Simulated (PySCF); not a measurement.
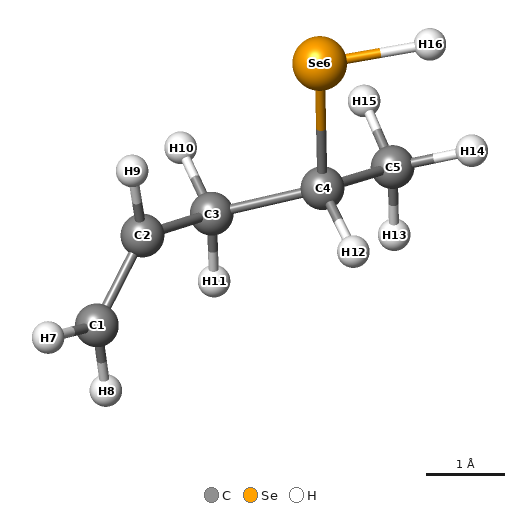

This is the input geometry for a relaxation of C5H10Se. A ball-and-stick model, seen from a free direction.

The start comes from GFN2-xTB.

Computed with PySCF, PBE0-D3(BJ)/def2-SVP geometry optimisation, gas phase.

```xyz
16

C     2.5666    0.4509   -0.9408
C     1.6027    0.6607   -0.0663
C     0.6045   -0.3658    0.3641
C    -0.8205    0.0219   -0.0235
C    -1.8274   -1.0298    0.4040
Se   -1.2737    1.7839    0.8274
H     3.2573    1.2256   -1.2255
H     2.7112   -0.5120   -1.4038
H     1.4788    1.6393    0.3878
H     0.6525   -0.4858    1.4516
H     0.8388   -1.3296   -0.0961
H    -0.8750    0.1949   -1.1030
H    -1.5821   -1.9848   -0.0586
H    -2.8362   -0.7520    0.1016
H    -1.8109   -1.1567    1.4852
H    -2.6942    1.6483    0.6026
```

Where does the relaxation end?

Answer. Over 9 geometry steps the energy falls by 1.51 kcal/mol. The largest force component goes from 0.71 to 0.011 eV/Å. The atom that moves furthest after the best rigid fit is H16 (0.25 Å). By element the largest moves are H 0.25 Å, Se 0.15 Å, C 0.07 Å. Among the contacts that change: C4–Se6 2.009 → 1.978 Å, Se6–H16 1.445 → 1.470 Å, C1–H8 1.078 → 1.095 Å, C1–H7 1.076 → 1.093 Å. Bond angles that change, for instance: C2–C3–C4 112.1° → 114.9°.

The structure at the end:

```xyz
16

C     2.5618    0.4319   -0.9677
C     1.6190    0.6775   -0.0572
C     0.5941   -0.3155    0.3940
C    -0.8510    0.0420    0.0387
C    -1.8139   -1.0727    0.4005
Se   -1.3278    1.7269    0.9598
H     3.2838    1.1964   -1.2661
H     2.6496   -0.5487   -1.4476
H     1.5669    1.6759    0.3947
H     0.6607   -0.4549    1.4894
H     0.8140   -1.2976   -0.0587
H    -0.9025    0.2590   -1.0394
H    -1.5421   -1.9986   -0.1349
H    -2.8494   -0.8201    0.1293
H    -1.7887   -1.2792    1.4814
H    -2.6822    1.7865    0.3906
```

The end point in the same view:

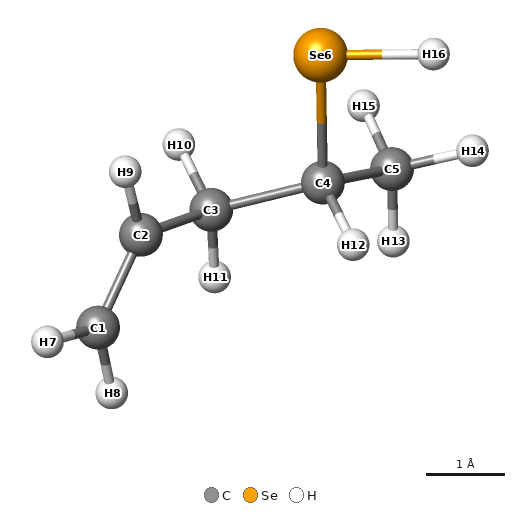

The PBE0-D3(BJ)/def2-SVP geometry optimisation behind this (16 atoms in its input) took 1.8 min on one thread (processor not recorded).
